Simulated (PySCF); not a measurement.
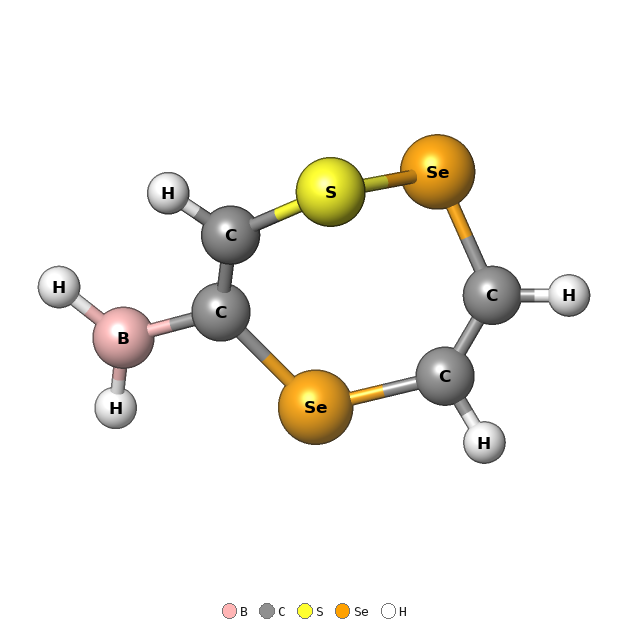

Computed geometry: GFN2-xTB optimisation. No frequency run is at hand to confirm it as a minimum. Method: CAM-B3LYP/def2-SVPD, gas phase (PySCF 2.14.0). Excitations: vertical, linear response.

What does the calculation give?

The species is C₄H₅BSSe₂ (`Bc1cs[se]cc[se]1`).
- dipole moment: 0.67 D
- HOMO energy (Kohn–Sham orbital): −7.39 eV
- LUMO energy (Kohn–Sham orbital): −1.65 eV
- HOMO–LUMO gap: 5.74 eV
- mean static polarisability: 136.5 bohr³
- lowest vertical singlet excitation: 3.04 eV
- its oscillator strength: 0.039
- brightest of the 8 lowest singlets: 3.98 eV
- its oscillator strength: 0.05

The geometry is semi-empirical. Around B, Se such bond lengths and angles can be off by a tenth of an ångström or more and by several degrees, and values that hang on the shape move with them.

Cost: the TDDFT CAM-B3LYP/def2-SVPD run behind this (13 atoms in its input) needed 1.7 min on one thread of Arm Neoverse V1, with a peak memory of 1.2 GiB. The host was shared, so the time is rough.
